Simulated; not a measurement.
# F on Mo(110): the work function

The potential energy of an electron, averaged over planes parallel to the surface, for a clean slab of Mo(110) and one with F on its upper face (PBE). Zero is each slab's Fermi level.

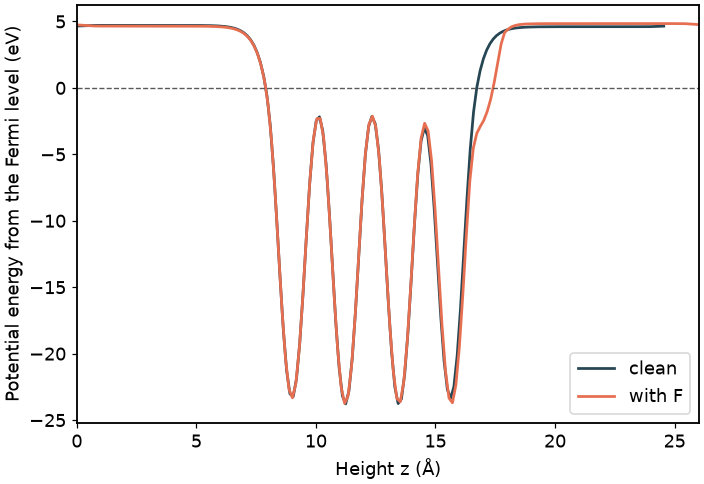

There is one F atom to 14.0 Å² of surface. F raises the work function of the covered face from 4.60 to 4.83 eV; the bare lower face of the same slab stays at 4.64 eV. A rise means that the layer carries a dipole with its negative end outwards, of 0.02 e Å for each adsorbate. The slopes at the cell's edges are the counter-step of the dipole correction.

Unless a measurement is named, the values are calculated.

Wall times of the underlying runs (PBE, cutoff 420 eV), all on 4 threads of Arm Neoverse V1, shared host:

| run | formula | atoms | k-mesh | wall time |
| --- | --- | --- | --- | --- |
| relaxation of atoms | Mo | 4 | 12×12×1 | 25 s |
| relaxation of atoms and DOS | Mo8F | 18 | 6×6×1 | 6.6 min |
